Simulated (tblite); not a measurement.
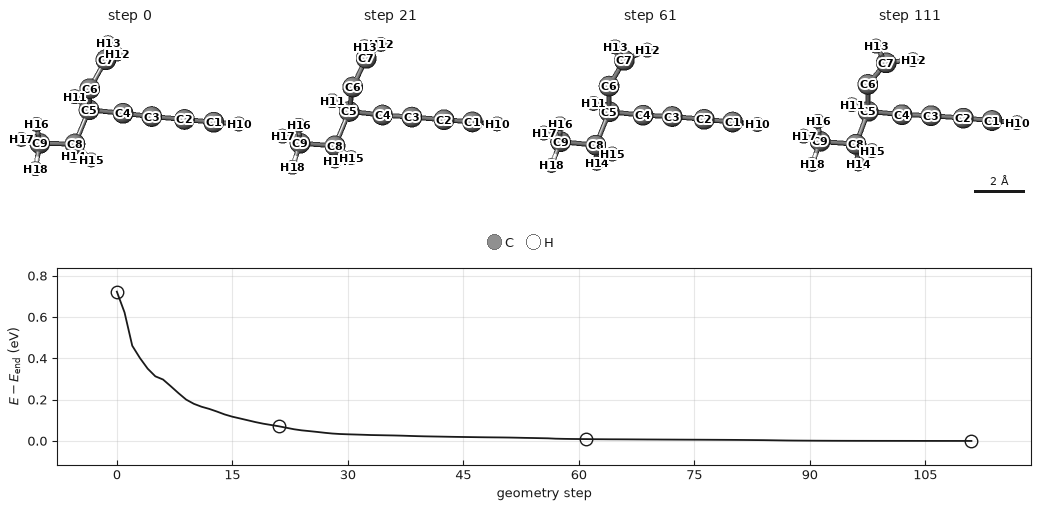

Frames of a relaxation of C9H9 (multiplicity 2), marked on the history of the run. A ball-and-stick model, seen at a tilt.

Level of theory: tblite, GFN2-xTB geometry optimisation, gas phase. 

### Describe the path.

The energy falls by 0.723 eV in 111 geometry steps. The atom that moves furthest after the best rigid fit is H12 (1.16 Å). By element the largest moves are H 1.16 Å, C 0.55 Å. Near-neighbour distances that change, for instance: C8–H14 1.134 → 1.093 Å, C6–C7 1.333 → 1.292 Å, C2–C3 1.398 → 1.357 Å, C5–C8 1.505 → 1.542 Å. Bond angles that change, for instance: C5–C6–C7 118.1° → 144.0°, C6–C7–H12 115.8° → 124.5°, H12–C7–H13 120.5° → 114.0°. Among other motions, groups turn about C5–C6 by about 50°, C8–C9 by about 20°. The run took 0.61 s on 1 thread of Arm Neoverse V2, with other jobs on the host. From step 0 to 21: H12 moves most (0.49 Å), energy −0.652 eV. From step 21 to 61: H12 moves most (0.52 Å), energy −0.062 eV. From step 61 to 111: H12 moves most (0.51 Å), energy −0.009 eV.
